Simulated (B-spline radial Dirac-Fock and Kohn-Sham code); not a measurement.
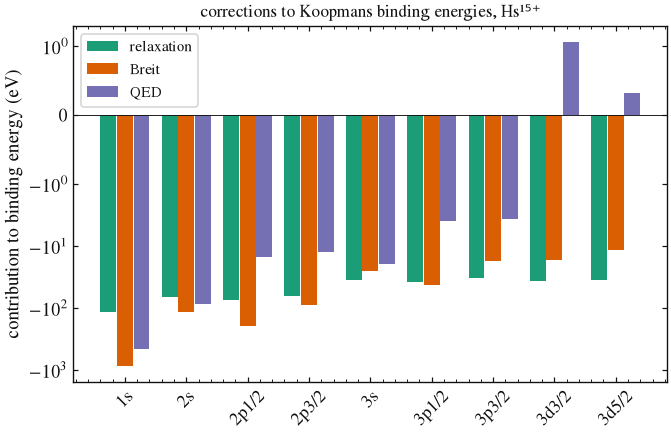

Bars give the relaxation, Breit and QED contributions (eV) to the binding energies of the deepest subshells, counted from the Koopmans value, on an axis that is logarithmic beyond ±1 eV. The figure is for the ion Hs¹⁵⁺ in the configuration [Rn] 5f7. Level of theory: Dirac–Fock ΔSCF (average of configuration, Fermi nucleus, Breit and QED terms, no correlation); calculated with a radial B-spline solver. Open shells are averaged over j.

**Which correction is largest for 1s?**

Breit, −858 eV.

**For which subshell is the relaxation energy largest in size?**

1s, −117 eV.

**How does the QED term of 2p1/2 compare with that of 1s?**

−15 eV against −461 eV; the QED terms are weighted to the region near the nucleus, where s electrons have the most density.
